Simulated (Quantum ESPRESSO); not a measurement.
# Energy and gap at +3 % biaxial strain: 2H-MoSTe, 1 layer

How the rows were computed: Quantum ESPRESSO 7.5 driven by ASE, PBE, GBRV ultrasoft, ESM (bc1); atomic heights clamped; cell area 9.819 Å² at zero strain.

```
strain (%)  energy (meV a cell)  gap on the mesh (eV)
        −3               113.45                 1.273
      −1.5                30.33                 1.180
         0                 0.00                 0.998
      +1.5                16.40                 0.824
```

**Question.** What are energy and gap at +3 %, and how stiff is the sheet?

By hand: About zero, E'' = (30.33 + 16.40 − 2 × 0.00)/1.5² = 20.77 meV per %² and E' = (16.40 − 30.33)/3 = −4.64 meV per %. With E = A K ε², where K = (C11 + C22)/2 + C12 (C11 + C12 for a hexagonal sheet), K = 20.77 × 10/(2 × 9.819) × 16.02 = 169 N/m. The parabola gives E(+3 %) = 0.00 + 3 × (−4.64) + 4.5 × 20.77 = 79.5 meV. Continuing the last slope, the gap is 2 × 0.824 − 0.998 = 0.650 eV.

**The withheld run.** E = 74.3 meV and the gap 0.667 eV. The parabola misses by +5.2 meV, too high, since bonds soften under tension. The gap's line misses by −0.017 eV.

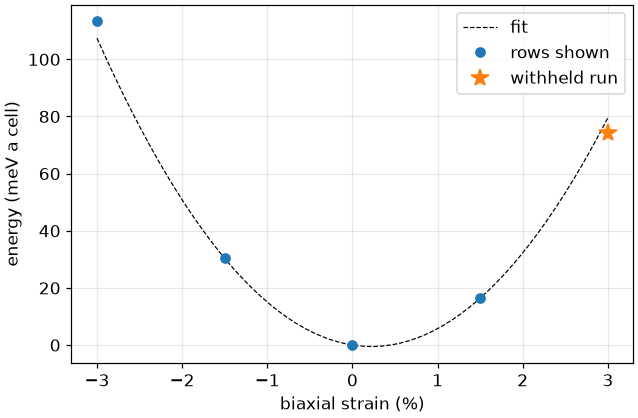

The rows shown, the fit and the withheld run.

Caveats: Clamped heights stiffen sheets with several planes. Semilocal gap, no spin-orbit coupling.

The run (Quantum ESPRESSO, whole script of 5 runs, PBE, TeMoS, k-mesh 12×12×1, cutoff 40 Ry) took 4.3 min on 2 MPI ranks of Arm Neoverse V2, shared host.

[Logs are printed without paths, hosts, clocks, repeated set-up lines and the standing remarks that a program may print on its own settings, such as how far it seeks lower states.]
